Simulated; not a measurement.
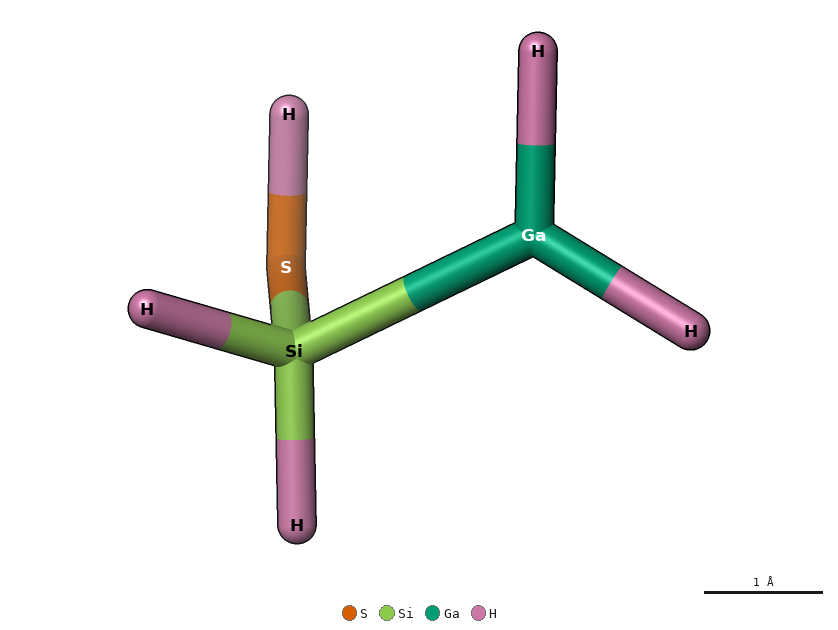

Starting geometry of the run.

Input:

```yaml
crystal:
  periodic: [false, false, false]
  atoms:
    - {symbol: S, position_ang: [-2.103802, 0.384269, 0.021266]}
    - {symbol: Si, position_ang: [-0.036746, 1.024329, -0.031060]}
    - {symbol: Ga, position_ang: [1.085553, -1.066680, 0.323784]}
    - {symbol: H, position_ang: [-1.983102, -0.487529, -0.994588]}
    - {symbol: H, position_ang: [0.263100, 1.756888, -1.293263]}
    - {symbol: H, position_ang: [0.045333, 1.990777, 1.095233]}
    - {symbol: H, position_ang: [1.025634, -2.134460, -0.831178]}
    - {symbol: H, position_ang: [1.704031, -1.467594, 1.709806]}
basis:
  gaussian: {orbitals: "6-31G*"}
hamiltonian: {xc: {name: PBE}, dispersion: d3bj}
md: {timestep: 1 fs, n_steps: 50, ensemble: nve, temperature: 1000, initial_velocities: maxwell_boltzmann, seed: 419}
```

Command:

```sh
dft run in.yaml --threads 2 --pin off --events-out ev --progress --plain --max-ram 4352MiB
```

What the program printed (its end):

```
mean field -71146.80012796 eV, -2614.5966796692 hartree, gradient 5.8e-6 eV, S^2 0.000000; 1 other end points of the search recorded, 0 dependent functions left out
the calculation of the forces begins
reference -71146.80018024 eV, -2614.5966815906 hartree; 33, 33 occupied and 50, 50 virtual orbitals, 1036 factors
md step    50: t =    50.00 fs  T =   568.5 K  F+E_penalty+E_count = -71146.97478092 eV  E_kin = 0.440914 eV  conserved = -71146.53386648 eV  (25 SCF iters, 3 dispersion substeps)
Total energy: -71146.97483320 eV, -2614.6030999685 hartree
Atom 0 at    -2.227060     0.455229     0.019324 Å, force     0.597098     0.873984     0.436695 eV/Å
Atom 1 at    -0.063406     0.996333    -0.068340 Å, force     0.242418    -0.821802     0.202475 eV/Å
Atom 2 at     1.154564    -1.087513     0.339303 Å, force    -1.058283     0.899716    -1.717729 eV/Å
Atom 3 at    -2.262861    -0.460453    -0.941487 Å, force     0.069247    -0.605153    -0.700087 eV/Å
Atom 4 at     0.550252     1.819052    -1.181671 Å, force    -0.504813     0.003762    -0.068861 eV/Å
Atom 5 at     0.050259     1.753872     1.177448 Å, force    -0.110437     0.662412     0.484158 eV/Å
Atom 6 at     1.197214    -1.859736    -1.029335 Å, force     0.290426    -0.402679    -0.070311 eV/Å
Atom 7 at     1.409769    -1.630554     1.688099 Å, force     0.474344    -0.610240     1.433659 eV/Å
Dipole moment:     0.288147    -0.100238    -0.119194 e Å
```

The calculation finished and met its thresholds.

The run behind this (8 atoms in its input) took 32 s of wall time on 2 threads of AMD EPYC 9R45. The host was shared with other jobs. The program was a development build.
